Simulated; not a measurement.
# Cr(100) / 3 layers MgO / Cr(100): current against voltage

Aim: the current through Cr(100) / 3 layers MgO / Cr(100) against voltage, with the density solved under bias.

Main program and level: unnamed code; plane-wave DFT, PBE+D3(BJ), PAW files; relaxation of a short slab with its lowest layers held; PAW set soft_1, in the first sound run; inputs show where later runs differ.

### Step 1. Starting point

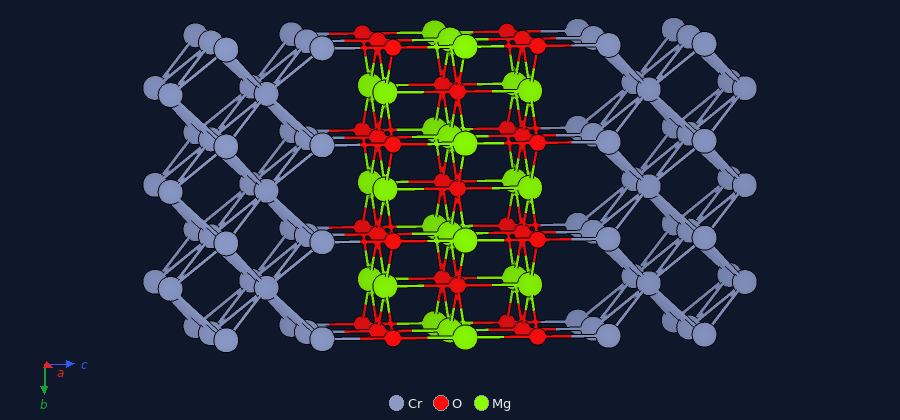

The starting structure, seen from the side, with the c axis across the page (chromium light blue, oxygen red, magnesium green). 2×3×1 cells are drawn. Some periodic images of atoms are drawn too.

The cell holds 14 atoms: 8 Cr, 3 O and 3 Mg. Its edges and angles: a = 2.884 Å, b = 2.884 Å, c = 32.259 Å, α = 90.0°, β = 90.0°, γ = 90.0°. It derives from MgO and Cr. Vacuum lies along c.

### Step 2. Relaxation of a short slab

The distances at the junction aren't known in advance. A short slab of four layers a side finds them cheaply; its lowest layers are held. D3(BJ) dispersion is added in case the barrier binds weakly; it also acts between the metal's atoms, where it tends to overbind.

Contents of input.yaml:

```yaml
crystal:
  lattice:
    - [2.8839, 0.0, 0.0]
    - [0.0, 2.8839, 0.0]
    - [0.0, 0.0, 32.2591532692]
  atoms:
    - { symbol: Cr, position: [0.5, 0.5, 0.1859937225] }
    - { symbol: Cr, position: [0.0, 0.0, 0.2306926638] }
    - { symbol: Cr, position: [0.5, 0.5, 0.2753916052] }
    - { symbol: Cr, position: [0.0, 0.0, 0.3200905465] }
    - { symbol: O, position: [0.0, 0.0, 0.3860800445] }
    - { symbol: Mg, position: [0.5, 0.5, 0.3860800445] }
    - { symbol: O, position: [0.5, 0.5, 0.4535015694] }
    - { symbol: Mg, position: [0.0, 0.0, 0.4535015694] }
    - { symbol: O, position: [0.0, 0.0, 0.5209230942] }
    - { symbol: Mg, position: [0.5, 0.5, 0.5209230942] }
    - { symbol: Cr, position: [0.0, 0.0, 0.5869125923] }
    - { symbol: Cr, position: [0.5, 0.5, 0.6316115336] }
    - { symbol: Cr, position: [0.0, 0.0, 0.676310475] }
    - { symbol: Cr, position: [0.5, 0.5, 0.7210094163] }
kpoints:
  mp_grid: { grid: [9, 9, 1] }
hamiltonian:
  xc: pbe
  dispersion: d3bj
  pseudopotentials: { kind: paw, paw: { folder: soft_1 } }
scf:
  occupations: { method: fermi_dirac, width: 0.1 }
relax:
  f_tol: 0.03
  max_steps: 80
  constraints: [{ sites: [0, 1] }]
output:
  write_potential: true
  write_density: true
  volumetric_format: npy
```

Command:

```bash
dft run input.yaml --threads 4 --pin off --max-ram 15360MiB --backend cpu --events-out ev --progress --plain --runs-dir out
```

Numbers of over 12 decimals in the logs are rounded to 6 here.

The log of the run:

```text
Warning: crystal.symmetry: narrowed to the stabiliser of the relax constraints — unitary ops 16 → 8; lowered at sites 0, 1, 12, 13 (the operations that carried what is held of a site onto what its image site leaves free; the constrained walk keeps no symmetry that its constraints do not admit)
Engine: dft, aarch64-unknown-linux-gnu
Pseudopotentials: kind: paw
Pseudopotential: Cr, paw, valence charge 14, recommended cutoff 420 eV (normal), soft_1/Cr.paw
Pseudopotential: O, paw, valence charge 6, recommended cutoff 420 eV (normal), soft_1/O.paw
Pseudopotential: Mg, paw, valence charge 10, recommended cutoff 420 eV (normal), soft_1/Mg.paw
Functional definition: PBE
  parameter kappa = 0.804
  parameter beta = 0.066725
  exchange = pbe_x(kappa = kappa, mu = beta*pi^2/3)
  correlation = pbe_c(beta = beta)
Crystal: 14 atoms, lattice volume = 268.295 Å³
Basis set: ecut = 420 eV, 5215 PW (Γ), exchange–correlation on 40×40×432 points (8 copies of the dense FFT grid, shifted against one another)
Bands: 96, of which v1, the nominal top of the filled ones, is band 80 counted from 1 (79 counted from 0)
Symmetry: 8 space group operations
k-points: 15 of 81
Non-local potential: Cr, projectors of the file, l = 0: 3, l = 1: 2, l = 2: 3, l = 3: 1
Non-local potential: O, projectors of the file, l = 0: 2, l = 1: 2, l = 2: 1
Non-local potential: Mg, projectors of the file, l = 0: 3, l = 1: 2, l = 2: 1
PAW form: soft (Blöchl's): semilocal exchange-correlation on the pseudo side does not see the compensation charge
PAW one-centre angular grid: Cr, 590 points (default); XC on 64 Gauss nodes
PAW one-centre angular grid: O, 110 points (default); XC on 64 Gauss nodes
PAW one-centre angular grid: Mg, 110 points (default); XC on 64 Gauss nodes
Initial density: superposition of atomic densities (neutral atoms: chi_scale 0, normalization atom)
Initial wavefunctions: pseudopotential atomic-orbital guess
Functional: x = pbe(κ = 0.804, μ = 0.219515), c = pbe(β = 0.066725)
SCF iter   1: F=—  HF=-34522.055308 eV  |F-HF|=—  |Δ(HF+E_count)|=         —  Δρ=1.81e-1  dr2=2.18e2  ethr=3.10e-3  ⟨swp⟩=7.3  Hψ=6397  notcnv=0
preconditioner: auto → LDOS  [metal: Δε(μ)=0.102 eV  Ē_g=7.188 eV  σ=0.100 eV  W_gap=0.25  n_scr=76 (ndim 8)  ℏωp=19.2 eV  f_vac=0.369  D(μ)=10.46/eV (n_scr^D=86)  β→1.0]
SCF iter   2: F=—  HF=-34540.546748 eV  |F-HF|=—  |Δ(HF+E_count)|=    1.85e1  Δρ=2.99e-1  dr2=5.37e2  ethr=3.10e-3  ⟨swp⟩=5.7  Hψ=4373  notcnv=0  recentre
SCF iter   3: F=—  HF=-34503.010544 eV  |F-HF|=—  |Δ(HF+E_count)|=    3.75e1  Δρ=5.76e-2  dr2=1.85e1  ethr=3.10e-3  ⟨swp⟩=5.3  Hψ=4305  notcnv=0
SCF iter   4: F=—  HF=-34501.903650 eV  |F-HF|=—  |Δ(HF+E_count)|=    1.11e0  Δρ=1.89e-2  dr2=2.28e0  ethr=3.10e-3  ⟨swp⟩=2.4  Hψ=2228  notcnv=0
SCF iter   5: F=—  HF=-34501.832002 eV  |F-HF|=—  |Δ(HF+E_count)|=   7.16e-2  Δρ=1.76e-2  dr2=3.06e0  ethr=1.43e-3  ⟨swp⟩=2.9  Hψ=2412  notcnv=0
SCF iter   6: F=—  HF=-34501.825119 eV  |F-HF|=—  |Δ(HF+E_count)|=   6.88e-3  Δρ=1.13e-2  dr2=1.24e0  ethr=1.43e-3  ⟨swp⟩=2.7  Hψ=1641  notcnv=0
SCF iter   7: F=—  HF=-34501.805191 eV  |F-HF|=—  |Δ(HF+E_count)|=   1.99e-2  Δρ=1.78e-3  dr2=1.63e-2  ethr=7.77e-4  ⟨swp⟩=2.3  Hψ=2117  notcnv=0
SCF iter   8: F=—  HF=-34501.804472 eV  |F-HF|=—  |Δ(HF+E_count)|=   7.20e-4  Δρ=7.14e-4  dr2=1.65e-3  ethr=1.02e-5  ⟨swp⟩=2.0  Hψ=2055  notcnv=0
SCF iter   9: F=—  HF=-34501.804825 eV  |F-HF|=—  |Δ(HF+E_count)|=   3.53e-4  Δρ=5.04e-4  dr2=2.32e-3  ethr=1.03e-6  ⟨swp⟩=2.1  Hψ=2058  notcnv=0
SCF iter  10: F=—  HF=-34501.804806 eV  |F-HF|=—  |Δ(HF+E_count)|=   1.91e-5  Δρ=2.14e-4  dr2=4.37e-4  ethr=1.03e-6  ⟨swp⟩=2.0  Hψ=1590  notcnv=0
SCF iter  11: F=-34501.804799 eV  HF=-34501.804798 eV  |F-HF|=1.69e-6  |Δ(HF+E_count)|=   8.54e-6  Δρ=3.99e-5  dr2=4.91e-6  ethr=1.41e-8  ⟨swp⟩=12.5  Hψ=13895  notcnv=0
SCF 1 converged in 11 iterations: F = -34501.804799 eV  dr2 = 4.91e-6
  Residual-converged pass: ⟨swp⟩=1.0  Hψ=1500  notcnv=0  max |occ|·‖R‖ = 7.0e-9 eV (tolerance 1.0e-8 eV)  dr2=4.91e-6  dr2_onsite=3.04e-7  max |Δocc| = 3.5e-11
  greatest PAW one-centre occupation: 1.000 electrons in one spin orbital (limit 2), on the Cr atom at site 12 (counted from 0), in its partial waves of l = 0
relax step   1: F+E_penalty+E_count = -34501.80479938 eV  Δ(F+E_penalty+E_count) = +0.000e0 eV  max|allowed force component| = 1.636e0 eV/Å  Δτ_max = 0.0000 Å  (11 SCF iters, dr2 threshold 2.25e-5 eV, accepted)
Initial density: handed on by an earlier stage of this run
Initial wavefunctions: those handed on with the density
SCF iter   1: F=—  HF=-34502.578146 eV  |F-HF|=—  |Δ(HF+E_count)|=         —  Δρ=4.40e-2  dr2=2.59e1  ethr=3.10e-3  ⟨swp⟩=4.9  Hψ=3464  notcnv=0
preconditioner: auto → LDOS  [metal: Δε(μ)=0.004 eV  Ē_g=5.588 eV  σ=0.100 eV  W_gap=0.01  n_scr=76 (ndim 8)  ℏωp=19.2 eV  f_vac=0.379  D(μ)=13.95/eV (n_scr^D=122)  β→1.0]
SCF iter   2: F=—  HF=-34502.344561 eV  |F-HF|=—  |Δ(HF+E_count)|=   2.34e-1  Δρ=2.40e-2  dr2=2.47e0  ethr=3.10e-3  ⟨swp⟩=2.0  Hψ=1867  notcnv=0
SCF iter   3: F=—  HF=-34502.290743 eV  |F-HF|=—  |Δ(HF+E_count)|=   5.38e-2  Δρ=1.53e-2  dr2=9.99e-1  ethr=1.55e-3  ⟨swp⟩=2.7  Hψ=1930  notcnv=0
SCF iter   4: F=—  HF=-34502.260440 eV  |F-HF|=—  |Δ(HF+E_count)|=   3.03e-2  Δρ=1.97e-3  dr2=1.23e-2  ethr=6.24e-4  ⟨swp⟩=2.5  Hψ=1853  notcnv=0
SCF iter   5: F=—  HF=-34502.258873 eV  |F-HF|=—  |Δ(HF+E_count)|=   1.57e-3  Δρ=6.40e-4  dr2=5.56e-3  ethr=7.71e-6  ⟨swp⟩=2.9  Hψ=1973  notcnv=0
SCF iter   6: F=—  HF=-34502.259014 eV  |F-HF|=—  |Δ(HF+E_count)|=   1.41e-4  Δρ=2.34e-4  dr2=5.12e-4  ethr=3.48e-6  ⟨swp⟩=1.7  Hψ=1597  notcnv=0
SCF iter   7: F=—  HF=-34502.259073 eV  |F-HF|=—  |Δ(HF+E_count)|=   5.82e-5  Δρ=1.30e-4  dr2=6.18e-5  ethr=6.25e-8  ⟨swp⟩=12.0  Hψ=14006  notcnv=0
SCF iter   8: F=—  HF=-34502.259092 eV  |F-HF|=—  |Δ(HF+E_count)|=   1.94e-5  Δρ=1.11e-4  dr2=4.44e-5  ethr=3.86e-8  ⟨swp⟩=13.1  Hψ=13968  notcnv=0
SCF iter   9: F=-34502.259086 eV  HF=-34502.259092 eV  |F-HF|=6.14e-6  |Δ(HF+E_count)|=   2.11e-8  Δρ=2.95e-5  dr2=8.63e-6  ethr=2.78e-8  ⟨swp⟩=12.3  Hψ=13068  notcnv=0
[...]
WARN: dispersion: an atom stands within reach of a switch of its C6 between two reference coordination numbers of its element: through that C6 alone, e_disp changes by 0.025 eV or more while the distances to its neighbours run over a stretch of 0.05 Å that contains this geometry (sites counted from 0 in the run's list of atoms or, in a supercell that it derives, in that cell's: here a list of 14) — site 0 (Cr): coordination number 6.589 (about 6.15 to 7.03 with every neighbour 0.05 Å farther or nearer), switch near 6.223 between the references 10.619 (weight 1.00) and 1.827 (weight 0.00), e_disp changing by some 0.20 eV. [rest of the remark cut]
SCF 3 converged in 8 iterations: F = -34502.562583 eV  dr2 = 5.83e-5
  greatest PAW one-centre occupation: 1.000 electrons in one spin orbital (limit 2), on the Cr atom at site 2 (counted from 0), in its partial waves of l = 0
relax step   3: F+E_penalty+E_count = -34502.56258307 eV  Δ(F+E_penalty+E_count) = -3.035e-1 eV  max|allowed force component| = 5.306e-1 eV/Å  Δτ_max = 0.1924 Å  (8 SCF iters, dr2 threshold 1.00e-4 eV, accepted)
[...]
relax step   4: F+E_penalty+E_count = -34502.65083097 eV  Δ(F+E_penalty+E_count) = -8.825e-2 eV  max|allowed force component| = 1.965e-1 eV/Å  Δτ_max = 0.2000 Å  (9 SCF iters, dr2 threshold 4.55e-5 eV, accepted)
[...]
relax step   5: F+E_penalty+E_count = -34502.69342461 eV  Δ(F+E_penalty+E_count) = -4.259e-2 eV  max|allowed force component| = 5.214e-2 eV/Å  Δτ_max = 0.2000 Å  (11 SCF iters, dr2 threshold 5.29e-6 eV, accepted)
[...]
relax step   6: F+E_penalty+E_count = -34502.69748481 eV  Δ(F+E_penalty+E_count) = -4.060e-3 eV  max|allowed force component| = 5.466e-2 eV/Å  Δτ_max = 0.0949 Å  (12 SCF iters, accepted)
[...]
relax step   7: F+E_penalty+E_count = -34502.69744582 eV  Δ(F+E_penalty+E_count) = +3.899e-5 eV  max|allowed force component| = 6.551e-2 eV/Å  Δτ_max = 0.0186 Å  (9 SCF iters, rejected (line search))
SCF iter   1: F=—  HF=-34502.698495 eV  |F-HF|=—  |Δ(HF+E_count)|=         —  Δρ=1.46e-3  dr2=4.15e-2  ethr=2.49e-4  ⟨swp⟩=2.1  Hψ=2378  notcnv=0
preconditioner: auto → LDOS  [metal: Δε(μ)=0.008 eV  Ē_g=5.637 eV  σ=0.100 eV  W_gap=0.02  n_scr=76 (ndim 8)  ℏωp=19.2 eV  f_vac=0.400  D(μ)=13.52/eV (n_scr^D=114)  β→1.0]
SCF iter   2: F=—  HF=-34502.697993 eV  |F-HF|=—  |Δ(HF+E_count)|=   5.01e-4  Δρ=1.23e-3  dr2=8.46e-3  ethr=2.59e-5  ⟨swp⟩=2.1  Hψ=1839  notcnv=0
SCF iter   3: F=—  HF=-34502.697624 eV  |F-HF|=—  |Δ(HF+E_count)|=   3.70e-4  Δρ=5.43e-4  dr2=1.13e-3  ethr=5.29e-6  ⟨swp⟩=2.0  Hψ=1929  notcnv=0
SCF iter   4: F=—  HF=-34502.697560 eV  |F-HF|=—  |Δ(HF+E_count)|=   6.40e-5  Δρ=7.35e-5  dr2=1.39e-5  ethr=7.04e-7  ⟨swp⟩=2.0  Hψ=1853  notcnv=0
SCF iter   5: F=—  HF=-34502.697971 eV  |F-HF|=—  |Δ(HF+E_count)|=   4.11e-4  Δρ=3.29e-5  dr2=7.69e-6  ethr=8.70e-9  ⟨swp⟩=3.0  Hψ=3193  notcnv=0
SCF iter   6: F=—  HF=-34502.697972 eV  |F-HF|=—  |Δ(HF+E_count)|=   5.70e-7  Δρ=1.15e-5  dr2=1.18e-6  ethr=4.81e-9  ⟨swp⟩=2.0  Hψ=1727  notcnv=0
SCF iter   7: F=—  HF=-34502.697972 eV  |F-HF|=—  |Δ(HF+E_count)|=   2.06e-7  Δρ=7.79e-6  dr2=6.11e-7  ethr=7.38e-10  ⟨swp⟩=2.0  Hψ=1953  notcnv=0
SCF iter   8: F=—  HF=-34502.697972 eV  |F-HF|=—  |Δ(HF+E_count)|=   3.51e-8  Δρ=3.68e-6  dr2=1.11e-7  ethr=3.82e-10  ⟨swp⟩=1.9  Hψ=1582  notcnv=0
SCF iter   9: F=-34502.697972 eV  HF=-34502.697972 eV  |F-HF|=1.51e-9  |Δ(HF+E_count)|=   1.04e-8  Δρ=1.17e-6  dr2=5.48e-9  ethr=6.25e-11  ⟨swp⟩=10.1  Hψ=9941  notcnv=0
SCF 8 converged in 9 iterations: F = -34502.697972 eV  dr2 = 5.48e-9
relax step   8: F+E_penalty+E_count = -34502.69797187 eV  Δ(F+E_penalty+E_count) = -4.871e-4 eV  max|allowed force component| = 1.187e-2 eV/Å  Δτ_max = 0.0093 Å  (9 SCF iters, accepted)
NSCF: frozen V_eff on 15 k-points
the band table was solved once a step of the walk had ended and its energy, with any forces and stress, was formed, with the checks that follow a solve (6081 applications of the Hamiltonian). They found nothing against the state; the energy, forces and stress were not computed again (output.eigenvalues in the input reference)
WARN: The output density's exchange-correlation potential varies sharply where the density is thin. Do not read a vacuum level from v_tot or v_xc, or from such a field of the output density. On a cell that repeats whose density bears no net charge and no dipole along the vacuum's axis use v_es (v_loc + v_h of the components); under efield.dipole_correction with no amplitude use v_es + v_field, which holds any externa [...]
SCF converged after 9 iterations
Free energy (F): -34502.697972 eV
Harris-Foulkes:  -34502.697972 eV  (|F-HF|=1.51e-9)
Internal energy: -34502.259174 eV  (E = F + TS)
E sigma→0 (E₀):  -34502.478573 eV
Entropy (-TS):   -0.438798 eV (-31.343 meV/atom)
Fermi energy:    7.331536 eV
--- Per-component energies (eV) ---
  E_band       = -3554.605318
  E_kinetic    = 3158.795800
  E_local      = -279835.523842  (includes V_loc(G=0)·N_el)
  E_nonlocal   = 1085.636518
  E_hartree    = 138013.323204
  E_xc         = -1227.404233
  E_vxc        = -1564.657181  (∫ρ·V_xc dr)
  E_paw        = -11144.701202  (= ΣΔE_a)
  E_vpaw       = -2425.508005  (= ΣTr[D̂ρ^β])
  E_aug_tail   = 0.007992  (compensation charges beyond the density's cutoff)
  E_ewald      = 115452.475684
  E_disp       = -4.869094  (pairwise vdW)
  E_smearing   = -0.438798  (= −TS)
  E_closure    = 0.000000  (closes the sum)
  Σ components = -34502.697972   (vs F -34502.697972, Δ=0.00e0)
--- Forces (eV/Å), atoms counted from 1 ---
  atom   1  Cr     0.00000000     0.00000000     1.84822106
  atom   2  Cr    -0.00000000     0.00000000    -1.86836153
  atom   3  Cr     0.00000000     0.00000000     0.00021807
  atom   4  Cr    -0.00000000     0.00000000    -0.00084125
  atom   5  O      0.00000000    -0.00000000     0.00273967
  atom   6  Mg    -0.00000000    -0.00000000    -0.00142416
  atom   7  O      0.00000000     0.00000000     0.01183089
  atom   8  Mg     0.00000000    -0.00000000     0.00755093
  atom   9  O     -0.00000000    -0.00000000    -0.01186859
  atom  10  Mg     0.00000000     0.00000000     0.00437381
  atom  11  Cr     0.00000000    -0.00000000     0.00398570
  atom  12  Cr     0.00000000     0.00000000     0.00344367
  atom  13  Cr     0.00000000    -0.00000000     0.00233756
  atom  14  Cr    -0.00000000     0.00000000    -0.00228428
  max |Σ_I F_I| component: 7.84e-5 eV/Å
--- Band table (eV; the first three rows and the last of 15) ---
  k-point 0: bands = [... 76 lower, 7.1156, 7.1156, 7.1585, 7.1757, 7.1757, 7.2242, 7.6128, 7.6816, ... 12 higher]
  k-point 1: bands = [... 76 lower, 7.0718, 7.1577, 7.2062, 7.2276, 7.3382, 7.3726, 7.4529, 7.6542, ... 12 higher]
  k-point 2: bands = [... 76 lower, 6.8508, 7.0968, 7.1103, 7.1970, 7.2556, 7.3513, 7.8115, 7.9911, ... 12 higher]
  k-point 14: bands = [... 76 lower, 7.5991, 7.8406, 7.9706, 8.0512, 8.2178, 8.3820, 8.4401, 8.5132, ... 12 higher]
--- Relaxed structure (8 steps of the walk, 7 accepted, 0 SCFs on fresh bases) ---
  F+E_penalty+E_count = -34502.69797187 eV   max|allowed force component| = 1.187e-2 eV/Å
  atoms:
    - { symbol: Cr, position: [0.5, 0.5, 0.185994] }
    - { symbol: Cr, position: [0.0, 0.0, 0.230693] }
    - { symbol: Cr, position: [0.5, 0.5, 0.276451] }
    - { symbol: Cr, position: [-1.3293963927492036e-17, 0.0, 0.313974] }
    - { symbol: O, position: [-1.6943434945686146e-17, 0.0, 0.378284] }
    - { symbol: Mg, position: [0.5, 0.5, 0.376160] }
    - { symbol: O, position: [0.5, 0.5, 0.443813] }
    - { symbol: Mg, position: [-2.0733765085945973e-17, 0.0, 0.443961] }
    - { symbol: O, position: [-2.476916816258873e-17, 0.0, 0.509526] }
    - { symbol: Mg, position: [0.5, 0.5, 0.511833] }
    - { symbol: Cr, position: [-2.781772716458494e-17, 0.0, 0.574113] }
    - { symbol: Cr, position: [0.5, 0.5, 0.609211] }
    - { symbol: Cr, position: [-3.728041002644226e-17, 0.0, 0.659157] }
    - { symbol: Cr, position: [0.5, 0.5, 0.694046] }
```

Elapsed: 2.2 min, on 4 threads of Arm Neoverse V1, shared host; peak memory 0.95 GiB; 8.7 min of CPU time.

This run has no spin polarisation, although Cr can carry a moment.

Relaxation path:

| step | energy less that of the first step (eV) | largest force component (eV/Å) |
| --- | --- | --- |
| 1 | 0.0000 | 1.6357 |
| 2 | -0.4543 | 1.3203 |
| 3 | -0.7578 | 0.5306 |
| 4 | -0.8460 | 0.1965 |
| 5 | -0.8886 | 0.0521 |
| 6 | -0.8927 | 0.0547 |
| 7 | -0.8926 | 0.0655 |
| 8 | -0.8932 | 0.0119 |

Relaxation step 7 was tried and not accepted.

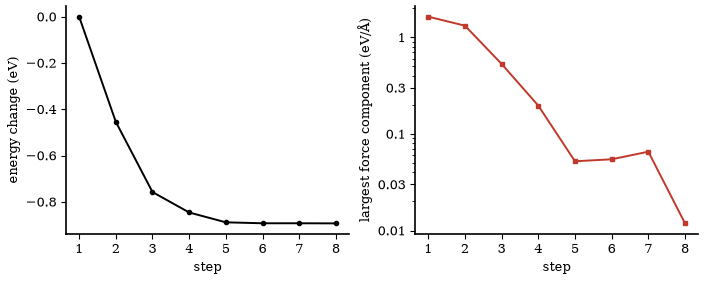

Energy and largest force along the relaxation.

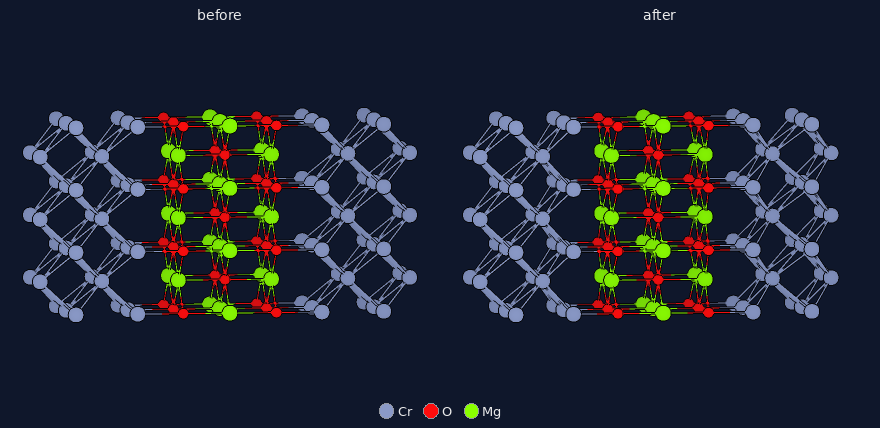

Before and after, at one scale.

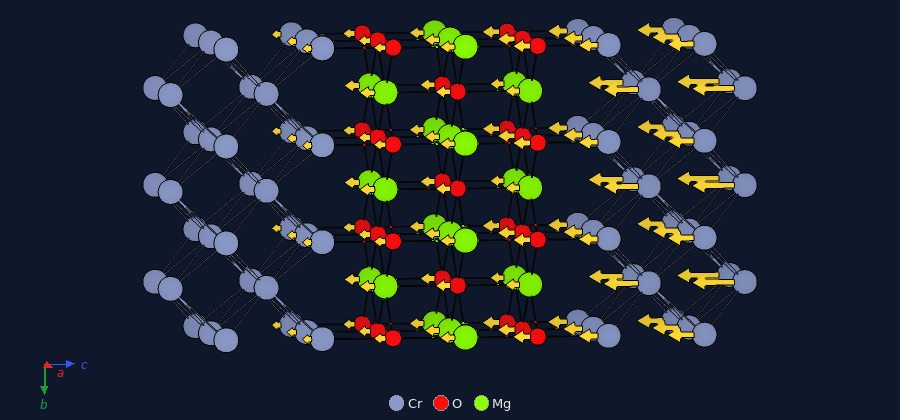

Displacements in the relaxation, exaggerated; the longest in the cell stands for 0.87 Å. 2×3×1 cells are drawn. Some periodic images of atoms are drawn too.

The atoms that moved most (Å):

| atom | dx | dy | dz | length |
| --- | --- | --- | --- | --- |
| Cr14 | 0.000 | 0.000 | -0.870 | 0.870 |
| Cr12 | 0.000 | 0.000 | -0.723 | 0.723 |
| Cr13 | 0.000 | 0.000 | -0.553 | 0.553 |
| Cr11 | 0.000 | 0.000 | -0.413 | 0.413 |
| O9 | 0.000 | 0.000 | -0.368 | 0.368 |
| Mg6 | 0.000 | 0.000 | -0.320 | 0.320 |
| O7 | 0.000 | 0.000 | -0.313 | 0.313 |
| Mg8 | 0.000 | 0.000 | -0.308 | 0.308 |

Final coordinates:

```cif
data_structure
_symmetry_space_group_name_H-M 'P 1'
_symmetry_Int_Tables_number 1
_cell_length_a 2.8839
_cell_length_b 2.8839
_cell_length_c 32.2592
_cell_angle_alpha 90.000
_cell_angle_beta 90.000
_cell_angle_gamma 90.000
_cell_volume 268.30
loop_
_atom_site_label
_atom_site_type_symbol
_atom_site_fract_x
_atom_site_fract_y
_atom_site_fract_z
_atom_site_occupancy
Cr1 Cr 0.50000 0.50000 0.18599 1
Cr2 Cr 0.00000 0.00000 0.23069 1
Cr3 Cr 0.50000 0.50000 0.27645 1
Cr4 Cr 0.00000 0.00000 0.31397 1
O5 O 0.00000 0.00000 0.37828 1
Mg6 Mg 0.50000 0.50000 0.37616 1
O7 O 0.50000 0.50000 0.44381 1
Mg8 Mg 0.00000 0.00000 0.44396 1
O9 O 0.00000 0.00000 0.50953 1
Mg10 Mg 0.50000 0.50000 0.51183 1
Cr11 Cr 0.00000 0.00000 0.57411 1
Cr12 Cr 0.50000 0.50000 0.60921 1
Cr13 Cr 0.00000 0.00000 0.65916 1
Cr14 Cr 0.50000 0.50000 0.69405 1
```

This step gave:

| Quantity | Value |
| --- | --- |
| free energy | -34502.6980 eV |
| energy at zero smearing | -34502.4786 eV |
| Fermi energy | 7.332 eV |

One spacing between layers goes from 1.44 Å at the start to 1.13 Å. The largest force component on a free atom ends at 0.012 eV/Å, under the tolerance of 0.03, after 8 steps.

[end of part 1 of 2]

[Logs are printed without paths, hosts, clocks, repeated set-up lines and the standing remarks that a program may print on its own settings, such as how far it seeks lower states.]

[Hosts, paths, dates, database ids (printed as entryN), source tags and the programs' standing remarks are cut or masked in the printed files.]
